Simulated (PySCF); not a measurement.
# C3H2N2O2: what the fields show

```xyz
9

O     2.2731    1.1045    0.2622
C     1.7811    0.1275   -0.2271
C     0.3418   -0.0892   -0.4026
N    -0.2123   -1.1438   -0.9329
N    -1.5306   -0.9553   -0.9095
C    -1.7317    0.2051   -0.3671
O    -0.5972    0.8084   -0.0226
H     2.3655   -0.7285   -0.6045
H    -2.6762    0.6773   -0.1898
```

Geometry: GFN2-xTB.

Theory: PySCF 2.14.0, CAM-B3LYP/def2-SVPD, SCF density, gas phase.

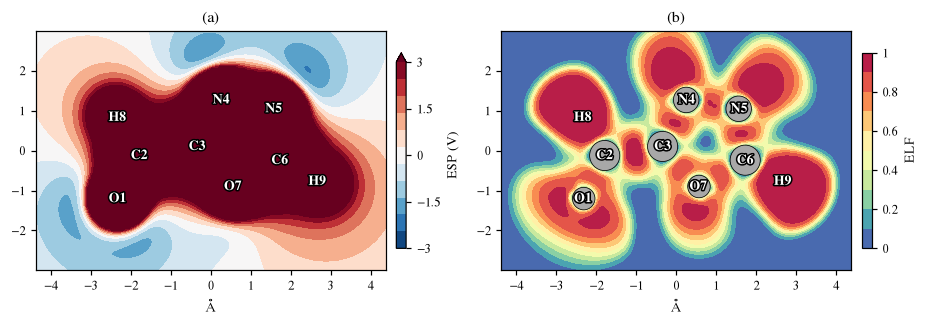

Figure 1. (a) molecular electrostatic potential; (b) ELF on the molecular plane. Grey discs cover the atomic cores in the ELF map.

**What do the fields say about this system?**

The section cuts through O, C, N and H sites. C–O (1.20 Å): the ELF peaks at about 0.85 between the atoms: a short, multiple covalent bond. C–N (1.30 Å): the ELF peaks at about 0.90 between the atoms, as expected for localised, covalent bonding. N–N (1.33 Å): the ELF peaks at about 0.90 between the atoms, as expected for a covalent bond. C–C (1.47 Å): the ELF peaks at about 1 between the atoms: localised, covalent bonding. C–H (1.07 Å): the ELF climbs to about 1 towards the hydrogen, as it does in any bond to H: a covalent bond by its length. The ELF also peaks beside O1, O7, N5 and N4, away from the bonds: lone-pair regions. In this plane, outside the dense part of the molecule, the potential is most negative (−1.9 V) near N5.

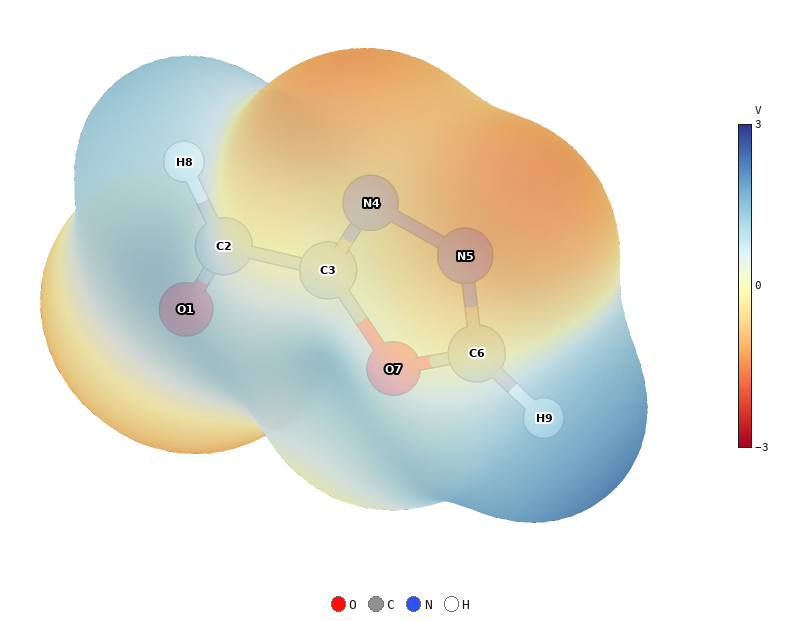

Figure 2. The molecular electrostatic potential painted on the density surface at 0.002 e/bohr³, seen at a tilt; red is negative and blue positive.

**Describe the electrostatic potential map.**

The most negative region (about −1.4 V) lies over N5, the most positive (about +2.1 V) over H9. N5 is a likely acceptor of a hydrogen bond.

**How polar is the molecule by this calculation?**

Its dipole moment is 1.63 D.

Run time: the TDDFT CAM-B3LYP/def2-SVPD run behind this (9 atoms in its input) took 16 s of wall time on one thread of Intel Xeon 6975P-C, with a peak memory of 0.71 GiB. The host was shared, so the time is rough.
